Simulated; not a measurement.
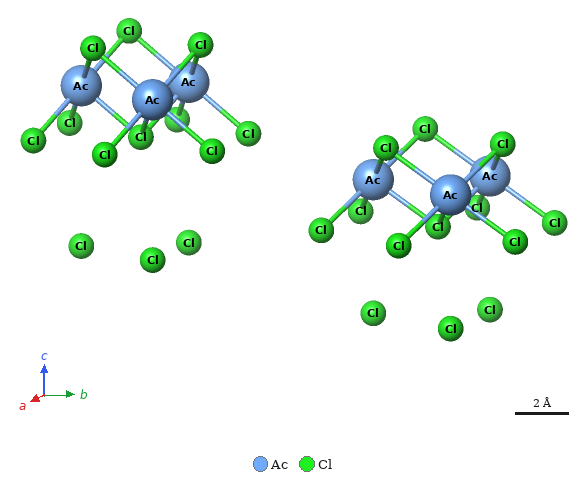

Two geometries of crystalline AcCl2 (built on the CdCl2 type) (coarse preliminary run), drawn at one scale. One is the start of a relaxation, the other its converged end. The picture is a ball-and-stick view of the atoms within 5.0 Å of the atom that moves most (axes of the conventional cell (3 times the calculation's cell)), seen slightly off an axis. Lengths and directions refer to the drawn axes.

The calculation used an electronic-structure code, DFT PBE, scalar-relativistic, plane waves, PAW. Settings: plane-wave cutoff 600 eV; k-point mesh 6 × 6 × 6; occupations gaussian; smearing width 0.05 eV; no spin polarisation; cell relaxed at fixed volume; force threshold 0.04 eV/Å; at most 40 steps.

Which geometry has the lower energy?

The left one is the relaxed one. After 4 accepted moves (5 points after the start) the energy has fallen by 59.7 meV per atom. Largest force component: 0.1 eV/Å at the start, 0.021 eV/Å at the end. The pressure goes from −2.41 to −0.16 GPa. At 1 point the geometry stayed and the basis and grid were re-selected for the new cell (energy shift of 0.2 meV per atom at most each time). The largest moves relative to the cell, 0.11 Å, are those of Cl atoms. Ac stays in place. The drawn cell changes at constant volume: a = b 4.481 → 4.130 Å (−7.8 %), c 20.320 → 23.918 Å (+17.7 %). Among the contacts that change: Ac–Cl 3.070 → 3.007 Å. Bond angles that change, for instance: Ac–Cl–Ac 93.7° → 86.7°, Cl–Ac–Cl 86.3° → 93.3°, Cl–Ac–Cl 93.7° → 86.7°. The space group stays R-3m (No. 166). The run took about 3 core-minutes on a shared host.

Limits of the set-up: an odd number of electrons was run without spin polarisation, which fails if the electron would localise.
